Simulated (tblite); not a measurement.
Run report: C5H7FO2Si, geometry relaxation (part 1 of 2)

C5H7FO2Si, computed with GFN2-xTB geometry optimisation, gas phase (tblite 0.8.0).

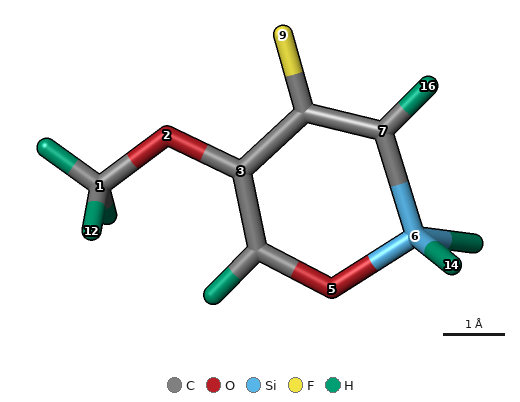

Fig. 1: The starting structure (stick view, seen at a tilt; atoms are numbered from 1 in the order of the input). Bond lengths as drawn: C–C 1.34 to 1.47 Å, C–F 1.34 Å, C–H 1.08 to 1.09 Å, C–O 1.37 to 1.43 Å, C–Si 1.83 Å, H–Si 1.48 Å and O–Si 1.67 Å.

The input:
```
{"job": {"kind": "relax", "xc": "GFN2-xTB", "basis": "xTB"}, "charge": 0, "multiplicity": 1}
C      2.781900     0.384000    -0.390900
O      1.575700     1.077600    -0.043500
C      0.416300     0.347800     0.010000
C      0.277000    -0.961200    -0.273000
O     -0.874500    -1.741300    -0.231400
Si    -2.344100    -1.043100     0.164000
C     -1.991400     0.721200     0.494500
C     -0.731800     1.179100     0.389500
F     -0.506800     2.480000     0.638300
H      3.591400     1.107100    -0.366000
H      2.998700    -0.405300     0.330700
H      2.700800    -0.020800    -1.403400
H      1.096400    -1.610500    -0.538000
H     -3.288200    -1.180800    -0.963500
H     -2.896200    -1.690300     1.377400
H     -2.812700     1.365500     0.793900
```

The first line tells a small driver script what to run in tblite; the rest is the geometry in Å.

Hardware: 1 CPU thread, shared host.

Launched with:
```bash
OMP_NUM_THREADS=1 python <driver script> task.json out
```

Log:
```
step      E/eV     max force
  0    -785.63756    1.807
  1    -785.71752    0.982
  2    -785.75546    0.469
  3    -785.77718    0.384
  4    -785.79204    0.269
  5    -785.80364    0.334
  6    -785.81400    0.271
  7    -785.81964    0.192
  8    -785.82360    0.157
  9    -785.82728    0.204
 10    -785.83092    0.167
 11    -785.83345    0.114
 12    -785.83463    0.070
 13    -785.83510    0.051
 14    -785.83537    0.038
 15    -785.83557    0.038
 16    -785.83569    0.024
 17    -785.83576    0.020
 18    -785.83582    0.017
 19    -785.83587    0.018
 20    -785.83592    0.015
 21    -785.83594    0.016
 22    -785.83596    0.017
 23    -785.83599    0.017
 24    -785.83603    0.018
 25    -785.83607    0.017
 26    -785.83610    0.015
 27    -785.83613    0.014
 28    -785.83615    0.015
 29    -785.83617    0.011
 30    -785.83618    0.006
```

Trajectory as extended XYZ (Å, eV, eV/Å), 30 of the 31 frames kept, from step=0 to step=30:
```
16
Properties=species:S:1:pos:R:3:forces:R:3 step=0 energy=-785.63756
C     2.7819    0.3840   -0.3909   -0.6630   0.2860   0.0710
O     1.5757    1.0776   -0.0435    0.5880  -0.7040  -0.1620
C     0.4163    0.3478    0.0100   -0.3510   0.3230   0.0180
C     0.2770   -0.9612   -0.2730   -0.4830  -0.9060   0.0300
O    -0.8745   -1.7413   -0.2314    0.1430   1.7730   0.3180
Si   -2.3441   -1.0431    0.1640   -0.1530  -1.2870  -0.1820
C    -1.9914    0.7212    0.4945    0.4260   0.6480   0.1370
C    -0.7318    1.1791    0.3895   -0.8780  -0.4130   0.0220
F    -0.5068    2.4800    0.6383    0.3990   0.0670  -0.0270
H     3.5914    1.1071   -0.3660   -0.1120   0.2100   0.0500
H     2.9987   -0.4053    0.3307   -0.0690  -0.0940  -0.0350
H     2.7008   -0.0208   -1.4034    0.0130  -0.1020   0.0640
H     1.0964   -1.6105   -0.5380    0.2080   0.1820  -0.0410
H    -3.2882   -1.1808   -0.9635    0.2480  -0.0890   0.0880
H    -2.8962   -1.6903    1.3774    0.2280  -0.0060  -0.2550
H    -2.8127    1.3655    0.7939    0.4570   0.1120  -0.0950
16
Properties=species:S:1:pos:R:3:forces:R:3 step=1 energy=-785.71752
C     2.7724    0.3880   -0.3899   -0.1440  -0.0290   0.0130
O     1.5841    1.0675   -0.0458   -0.0340  -0.2950   0.0090
C     0.4113    0.3524    0.0103   -0.2480  -0.5420  -0.1730
C     0.2701   -0.9742   -0.2725    0.1000   0.5150   0.2160
O    -0.8725   -1.7159   -0.2268   -0.2210   0.9330   0.2130
Si   -2.3463   -1.0615    0.1614   -0.0870  -0.2760  -0.0080
C    -1.9853    0.7304    0.4965   -0.7130  -0.5030   0.0610
C    -0.7443    1.1732    0.3898    0.4440   0.2100  -0.0590
F    -0.5011    2.4810    0.6379    0.3130  -0.0820  -0.0500
H     3.5898    1.1101   -0.3653   -0.2230   0.1270   0.0470
H     2.9977   -0.4067    0.3302   -0.0680  -0.0390  -0.0880
H     2.7010   -0.0223   -1.4025    0.0160  -0.0970   0.0510
H     1.0994   -1.6079   -0.5386    0.1970   0.0870  -0.0510
H    -3.2847   -1.1821   -0.9623    0.1750  -0.1290  -0.0110
H    -2.8930   -1.6904    1.3738    0.1760  -0.1050  -0.1320
H    -2.8062    1.3671    0.7925    0.3140   0.2240  -0.0390
16
Properties=species:S:1:pos:R:3:forces:R:3 step=2 energy=-785.75546
C     2.7661    0.3893   -0.3893    0.1750  -0.1930  -0.0400
O     1.5870    1.0586   -0.0466   -0.4480  -0.0930   0.1010
C     0.4051    0.3456    0.0076    0.0910   0.0830  -0.0570
C     0.2689   -0.9712   -0.2689    0.3150   0.1810   0.0700
O    -0.8752   -1.6902   -0.2215   -0.1550   0.3580   0.0880
Si   -2.3487   -1.0737    0.1602   -0.1930   0.2230   0.0770
C    -1.9943    0.7262    0.4983    0.1080  -0.4140  -0.0710
C    -0.7424    1.1741    0.3889   -0.1750  -0.0890  -0.0190
F    -0.4936    2.4800    0.6370    0.2620  -0.1310  -0.0580
H     3.5855    1.1134   -0.3642   -0.2760   0.0730   0.0450
H     2.9962   -0.4079    0.3286   -0.0460  -0.0350  -0.0850
H     2.7014   -0.0245   -1.4013    0.0190  -0.0920   0.0220
H     1.1039   -1.6054   -0.5397    0.0290   0.1490  -0.0020
H    -3.2803   -1.1847   -0.9620    0.1050  -0.1650  -0.0970
H    -2.8887   -1.6921    1.3701    0.1170  -0.1970  -0.0130
H    -2.7984    1.3714    0.7913    0.0710   0.3410   0.0390
16
Properties=species:S:1:pos:R:3:forces:R:3 step=3 energy=-785.77718
C     2.7654    0.3868   -0.3896    0.0690  -0.1420  -0.0280
O     1.5811    1.0517   -0.0454   -0.2190   0.0850   0.0800
C     0.4036    0.3447    0.0054    0.0560   0.2140   0.0130
C     0.2732   -0.9683   -0.2659    0.1880   0.0780   0.0320
O    -0.8790   -1.6694   -0.2170   -0.0230   0.0160  -0.0010
Si   -2.3535   -1.0771    0.1607   -0.2050   0.3150   0.0790
C    -1.9954    0.7179    0.4980   -0.0310  -0.0240   0.0260
C    -0.7464    1.1722    0.3883   -0.0150  -0.1390  -0.0510
F    -0.4849    2.4773    0.6354    0.1540  -0.1940  -0.0600
H     3.5784    1.1166   -0.3628   -0.2480   0.0720   0.0440
H     2.9945   -0.4092    0.3263   -0.0140  -0.0730  -0.0360
H     2.7019   -0.0273   -1.4003    0.0170  -0.0890  -0.0150
H     1.1067   -1.6013   -0.5403    0.0150   0.0990   0.0000
H    -3.2761   -1.1891   -0.9634    0.0460  -0.1740  -0.1480
H    -2.8844   -1.6965    1.3678    0.0680  -0.2400   0.0650
H    -2.7929    1.3798    0.7914    0.1420   0.1950   0.0010
16
Properties=species:S:1:pos:R:3:forces:R:3 step=4 energy=-785.79204
C     2.7648    0.3828   -0.3902   -0.0960  -0.0310   0.0050
O     1.5746    1.0481   -0.0433    0.1190   0.2050   0.0270
C     0.4024    0.3480    0.0041    0.0130   0.0570   0.0180
C     0.2789   -0.9650   -0.2630   -0.0350   0.0630   0.0300
O    -0.8817   -1.6525   -0.2135    0.0430  -0.1460  -0.0420
Si   -2.3611   -1.0750    0.1624   -0.1130   0.2380   0.0540
C    -1.9987    0.7132    0.4991    0.0560   0.2520   0.0540
C    -0.7484    1.1680    0.3866   -0.0330  -0.1270  -0.0350
F    -0.4754    2.4714    0.6331    0.0610  -0.1850  -0.0500
H     3.5683    1.1206   -0.3609   -0.1920   0.0650   0.0380
H     2.9931   -0.4119    0.3240    0.0040  -0.0960   0.0090
H     2.7026   -0.0312   -1.3998    0.0030  -0.0750  -0.0370
H     1.1095   -1.5964   -0.5408    0.0320   0.0380  -0.0050
H    -3.2720   -1.1958   -0.9675    0.0050  -0.1710  -0.1680
H    -2.8797   -1.7046    1.3673    0.0370  -0.2460   0.0910
H    -2.7849    1.3891    0.7910    0.0960   0.1600   0.0110
16
Properties=species:S:1:pos:R:3:forces:R:3 step=5 energy=-785.80364
C     2.7620    0.3793   -0.3905   -0.1470   0.0470   0.0250
O     1.5721    1.0489   -0.0412    0.2120   0.1800  -0.0120
C     0.4015    0.3501    0.0031    0.0490   0.0960   0.0450
C     0.2825   -0.9603   -0.2597   -0.1590  -0.1500  -0.0270
O    -0.8834   -1.6406   -0.2113    0.0380  -0.1810  -0.0440
Si   -2.3691   -1.0694    0.1648   -0.0020   0.0890   0.0210
C    -2.0002    0.7136    0.5008   -0.0530   0.3220   0.0720
C    -0.7508    1.1626    0.3846    0.1230  -0.0190  -0.0260
F    -0.4663    2.4631    0.6302    0.0000  -0.1190  -0.0310
H     3.5564    1.1252   -0.3586   -0.1210   0.0400   0.0260
H     2.9919   -0.4159    0.3223    0.0010  -0.0790   0.0250
H     2.7032   -0.0358   -1.4001   -0.0190  -0.0460  -0.0290
H     1.1126   -1.5918   -0.5414   -0.0090   0.0320   0.0100
H    -3.2684   -1.2045   -0.9738    0.0020  -0.1530  -0.1380
H    -2.8750   -1.7157    1.3684    0.0310  -0.2080   0.0580
H    -2.7767    1.4002    0.7911    0.0510   0.1510   0.0250
16
Properties=species:S:1:pos:R:3:forces:R:3 step=6 energy=-785.81400
C     2.7573    0.3764   -0.3904   -0.1140   0.0750   0.0300
O     1.5722    1.0527   -0.0392    0.2040   0.0940  -0.0420
C     0.4023    0.3545    0.0029    0.0450  -0.1660   0.0030
C     0.2837   -0.9590   -0.2572   -0.1910  -0.0200  -0.0190
O    -0.8851   -1.6322   -0.2098   -0.0160  -0.1660  -0.0270
Si   -2.3768   -1.0619    0.1675    0.0670  -0.0630  -0.0070
C    -2.0034    0.7185    0.5036    0.0380   0.2670   0.0290
C    -0.7498    1.1577    0.3822    0.0520   0.0250   0.0100
F    -0.4571    2.4529    0.6268   -0.0210   0.0560   0.0050
H     3.5422    1.1303   -0.3558   -0.0240   0.0100   0.0090
H     2.9906   -0.4211    0.3209   -0.0200  -0.0240   0.0170
H     2.7034   -0.0413   -1.4008   -0.0470  -0.0010   0.0080
H     1.1152   -1.5863   -0.5417   -0.0220  -0.0120   0.0120
H    -3.2646   -1.2163   -0.9828    0.0340  -0.1230  -0.0590
H    -2.8696   -1.7308    1.3704    0.0430  -0.1380  -0.0210
H    -2.7681    1.4149    0.7919   -0.0280   0.1860   0.0530
16
Properties=species:S:1:pos:R:3:forces:R:3 step=7 energy=-785.81964
C     2.7536    0.3757   -0.3899   -0.0210   0.0520   0.0170
O     1.5749    1.0568   -0.0386    0.0250  -0.0490  -0.0420
C     0.4040    0.3537    0.0028    0.0350  -0.0340   0.0290
C     0.2815   -0.9579   -0.2563   -0.1140  -0.1410  -0.0620
O    -0.8864   -1.6321   -0.2097   -0.0340  -0.0900  -0.0060
Si   -2.3797   -1.0580    0.1691    0.0760  -0.0910  -0.0150
C    -2.0037    0.7253    0.5053   -0.0480   0.1030   0.0050
C    -0.7487    1.1555    0.3812    0.1070   0.0890   0.0210
F    -0.4528    2.4488    0.6251   -0.0040   0.1300   0.0170
H     3.5343    1.1331   -0.3542    0.0410  -0.0080  -0.0040
H     2.9896   -0.4242    0.3204   -0.0390   0.0240   0.0020
H     2.7026   -0.0440   -1.4010   -0.0600   0.0280   0.0360
H     1.1159   -1.5837   -0.5415   -0.0660  -0.0100   0.0220
H    -3.2621   -1.2247   -0.9886    0.0670  -0.0960   0.0070
H    -2.8661   -1.7414    1.3711    0.0570  -0.0820  -0.0780
H    -2.7646    1.4262    0.7934   -0.0220   0.1740   0.0500
16
Properties=species:S:1:pos:R:3:forces:R:3 step=8 energy=-785.82360
C     2.7514    0.3762   -0.3893    0.0480   0.0100   0.0000
O     1.5766    1.0587   -0.0391   -0.0840  -0.1080  -0.0280
C     0.4059    0.3531    0.0035   -0.0360  -0.0870   0.0150
C     0.2783   -0.9600   -0.2572   -0.0280  -0.0120  -0.0370
O    -0.8877   -1.6352   -0.2100   -0.0450  -0.0380   0.0070
Si   -2.3800   -1.0565    0.1698    0.0470  -0.0470  -0.0090
C    -2.0045    0.7315    0.5064    0.0030  -0.0010  -0.0220
C    -0.7459    1.1558    0.3810   -0.0010   0.0820   0.0400
F    -0.4506    2.4488    0.6245    0.0210   0.1540   0.0190
H     3.5306    1.1344   -0.3534    0.0760  -0.0130  -0.0100
H     2.9883   -0.4255    0.3202   -0.0460   0.0490  -0.0050
H     2.7009   -0.0451   -1.4005   -0.0590   0.0400   0.0420
H     1.1148   -1.5824   -0.5410   -0.0560  -0.0410   0.0100
H    -3.2594   -1.2316   -0.9919    0.0870  -0.0770   0.0460
H    -2.8631   -1.7493    1.3703    0.0640  -0.0510  -0.1030
H    -2.7631    1.4362    0.7954    0.0080   0.1390   0.0340
16
Properties=species:S:1:pos:R:3:forces:R:3 step=9 energy=-785.82728
C     2.7502    0.3770   -0.3888    0.0790  -0.0190  -0.0110
O     1.5769    1.0583   -0.0401   -0.1610  -0.1250  -0.0050
C     0.4066    0.3504    0.0044   -0.0920  -0.0090   0.0220
C     0.2745   -0.9618   -0.2586    0.0370   0.0080  -0.0240
O    -0.8896   -1.6390   -0.2103   -0.0270   0.0050   0.0110
Si   -2.3793   -1.0562    0.1702    0.0130   0.0320   0.0010
C    -2.0049    0.7375    0.5069   -0.0100  -0.0620  -0.0220
C    -0.7439    1.1577    0.3817   -0.0440   0.0790   0.0430
F    -0.4484    2.4519    0.6243    0.0350   0.1040   0.0090
H     3.5291    1.1353   -0.3529    0.0870  -0.0170  -0.0120
H     2.9862   -0.4257    0.3200   -0.0370   0.0510   0.0010
H     2.6983   -0.0451   -1.3992   -0.0450   0.0370   0.0250
H     1.1128   -1.5824   -0.5404   -0.0490  -0.0600   0.0000
H    -3.2554   -1.2391   -0.9939    0.0900  -0.0580   0.0620
H    -2.8592   -1.7572    1.3674    0.0620  -0.0310  -0.1010
H    -2.7616    1.4474    0.7977    0.0600   0.0660   0.0040
16
Properties=species:S:1:pos:R:3:forces:R:3 step=10 energy=-785.83092
C     2.7498    0.3775   -0.3884    0.0540  -0.0290  -0.0140
O     1.5748    1.0556   -0.0412   -0.1470  -0.0770   0.0170
C     0.4051    0.3478    0.0059   -0.1240   0.0210   0.0130
C     0.2710   -0.9640   -0.2604    0.0590   0.0510   0.0040
O    -0.8919   -1.6418   -0.2102   -0.0020   0.0250   0.0090
Si   -2.3785   -1.0553    0.1707   -0.0100   0.1020   0.0110
C    -2.0059    0.7434    0.5074    0.0050  -0.0640  -0.0120
C    -0.7426    1.1610    0.3832   -0.0860   0.0490   0.0360
F    -0.4450    2.4566    0.6241    0.0310   0.0300  -0.0020
H     3.5286    1.1361   -0.3525    0.0740  -0.0240  -0.0130
H     2.9833   -0.4252    0.3199   -0.0150   0.0340   0.0170
H     2.6946   -0.0447   -1.3976   -0.0210   0.0250  -0.0080
H     1.1100   -1.5834   -0.5398   -0.0310  -0.0750  -0.0130
H    -3.2491   -1.2486   -0.9951    0.0740  -0.0380   0.0570
H    -2.8536   -1.7668    1.3625    0.0490  -0.0180  -0.0780
H    -2.7581    1.4609    0.8001    0.0900  -0.0130  -0.0240
16
Properties=species:S:1:pos:R:3:forces:R:3 step=11 energy=-785.83345
C     2.7497    0.3776   -0.3882   -0.0020  -0.0170  -0.0070
O     1.5711    1.0522   -0.0418   -0.0740  -0.0060   0.0290
C     0.4016    0.3460    0.0071   -0.0910   0.0460   0.0020
C     0.2688   -0.9649   -0.2615    0.0360   0.0350   0.0190
O    -0.8938   -1.6426   -0.2098    0.0130   0.0280   0.0050
Si   -2.3783   -1.0532    0.1713   -0.0090   0.1130   0.0140
C    -2.0068    0.7473    0.5078    0.0020  -0.0280   0.0050
C    -0.7430    1.1643    0.3850   -0.0610   0.0170   0.0160
F    -0.4415    2.4604    0.6238    0.0110  -0.0280  -0.0080
H     3.5291    1.1366   -0.3523    0.0400  -0.0340  -0.0110
H     2.9808   -0.4245    0.3202    0.0060   0.0140   0.0300
H     2.6914   -0.0442   -1.3965    0.0000   0.0130  -0.0320
H     1.1074   -1.5854   -0.5396   -0.0240  -0.0650  -0.0170
H    -3.2427   -1.2572   -0.9953    0.0470  -0.0200   0.0360
H    -2.8481   -1.7750    1.3571    0.0340  -0.0100  -0.0470
H    -2.7533    1.4716    0.8015    0.0720  -0.0570  -0.0340
16
Properties=species:S:1:pos:R:3:forces:R:3 step=12 energy=-785.83463
C     2.7493    0.3774   -0.3882   -0.0380  -0.0030   0.0010
O     1.5681    1.0503   -0.0416   -0.0050   0.0390   0.0250
C     0.3983    0.3459    0.0077   -0.0290   0.0290  -0.0100
C     0.2683   -0.9649   -0.2617    0.0040   0.0140   0.0220
O    -0.8946   -1.6418   -0.2094    0.0090   0.0230   0.0030
Si   -2.3783   -1.0505    0.1718    0.0050   0.0690   0.0100
C    -2.0074    0.7487    0.5081    0.0050   0.0050   0.0140
C    -0.7442    1.1661    0.3860   -0.0180  -0.0050  -0.0020
F    -0.4394    2.4616    0.6235   -0.0060  -0.0370  -0.0050
H     3.5297    1.1362   -0.3524    0.0090  -0.0410  -0.0090
H     2.9797   -0.4240    0.3208    0.0110   0.0050   0.0280
H     2.6900   -0.0438   -1.3966    0.0070   0.0080  -0.0310
H     1.1058   -1.5873   -0.5398   -0.0260  -0.0420  -0.0120
H    -3.2386   -1.2618   -0.9949    0.0260  -0.0100   0.0160
H    -2.8447   -1.7793    1.3536    0.0230  -0.0060  -0.0260
H    -2.7496    1.4760    0.8016    0.0230  -0.0490  -0.0240
16
Properties=species:S:1:pos:R:3:forces:R:3 step=13 energy=-785.83510
C     2.7485    0.3772   -0.3882   -0.0390   0.0030   0.0040
O     1.5669    1.0503   -0.0410    0.0230   0.0420   0.0170
C     0.3966    0.3464    0.0076    0.0160   0.0120  -0.0140
C     0.2684   -0.9645   -0.2612   -0.0090  -0.0010   0.0160
O    -0.8947   -1.6408   -0.2091    0.0010   0.0210   0.0040
Si   -2.3783   -1.0484    0.1722    0.0110   0.0200   0.0040
C    -2.0075    0.7490    0.5084    0.0060   0.0150   0.0130
C    -0.7450    1.1666    0.3863    0.0120  -0.0120  -0.0100
F    -0.4388    2.4613    0.6233   -0.0120  -0.0210  -0.0010
H     3.5302    1.1353   -0.3526   -0.0060  -0.0400  -0.0080
H     2.9795   -0.4236    0.3215    0.0050   0.0060   0.0170
H     2.6896   -0.0435   -1.3972    0.0020   0.0080  -0.0160
H     1.1048   -1.5888   -0.5401   -0.0290  -0.0220  -0.0060
H    -3.2368   -1.2634   -0.9943    0.0160  -0.0050   0.0060
H    -2.8432   -1.7807    1.3520    0.0180  -0.0040  -0.0160
H    -2.7479    1.4763    0.8011   -0.0150  -0.0220  -0.0090
16
Properties=species:S:1:pos:R:3:forces:R:3 step=14 energy=-785.83537
C     2.7475    0.3771   -0.3882   -0.0230   0.0020   0.0030
O     1.5666    1.0511   -0.0403    0.0260   0.0270   0.0080
C     0.3962    0.3470    0.0073    0.0350   0.0010  -0.0120
C     0.2684   -0.9642   -0.2607   -0.0070  -0.0030   0.0090
O    -0.8947   -1.6399   -0.2089   -0.0040   0.0190   0.0050
Si   -2.3781   -1.0468    0.1724    0.0090  -0.0120  -0.0010
C    -2.0074    0.7492    0.5088    0.0060   0.0120   0.0080
C    -0.7452    1.1666    0.3862    0.0220  -0.0100  -0.0120
F    -0.4388    2.4608    0.6232   -0.0100  -0.0020   0.0030
H     3.5303    1.1340   -0.3528   -0.0080  -0.0320  -0.0070
H     2.9796   -0.4233    0.3222   -0.0050   0.0080   0.0070
H     2.6895   -0.0431   -1.3978   -0.0060   0.0080  -0.0010
H     1.1037   -1.5899   -0.5404   -0.0270  -0.0110  -0.0020
H    -3.2357   -1.2641   -0.9938    0.0100  -0.0030   0.0000
H    -2.8421   -1.7812    1.3509    0.0150  -0.0040  -0.0090
H    -2.7475    1.4758    0.8006   -0.0340  -0.0010   0.0010
16
Properties=species:S:1:pos:R:3:forces:R:3 step=16 energy=-785.83569
C     2.7457    0.3770   -0.3881    0.0140  -0.0030   0.0000
O     1.5671    1.0532   -0.0393    0.0090  -0.0040  -0.0040
C     0.3971    0.3477    0.0065    0.0190   0.0020   0.0020
C     0.2683   -0.9639   -0.2598    0.0100   0.0060  -0.0020
O    -0.8950   -1.6384   -0.2085    0.0010   0.0120   0.0040
Si   -2.3774   -1.0453    0.1727   -0.0040  -0.0170  -0.0020
C    -2.0070    0.7501    0.5096   -0.0020  -0.0030  -0.0010
C    -0.7445    1.1664    0.3857    0.0050   0.0030  -0.0030
F    -0.4391    2.4604    0.6232    0.0020   0.0130   0.0020
H     3.5305    1.1309   -0.3535    0.0070  -0.0040  -0.0040
H     2.9791   -0.4224    0.3233   -0.0190   0.0010  -0.0040
H     2.6888   -0.0422   -1.3984   -0.0190   0.0010   0.0120
H     1.1009   -1.5921   -0.5409   -0.0080  -0.0040  -0.0010
H    -3.2335   -1.2655   -0.9934    0.0010   0.0000  -0.0090
H    -2.8399   -1.7825    1.3489    0.0070  -0.0070   0.0060
H    -2.7486    1.4756    0.8002   -0.0230   0.0060   0.0040
```

The GFN2-xTB geometry optimisation behind this (16 atoms in its input) needed 0.2 s of wall time on one thread of Arm Neoverse V2, with a peak memory of 0.18 GiB. The machine was shared with other jobs.
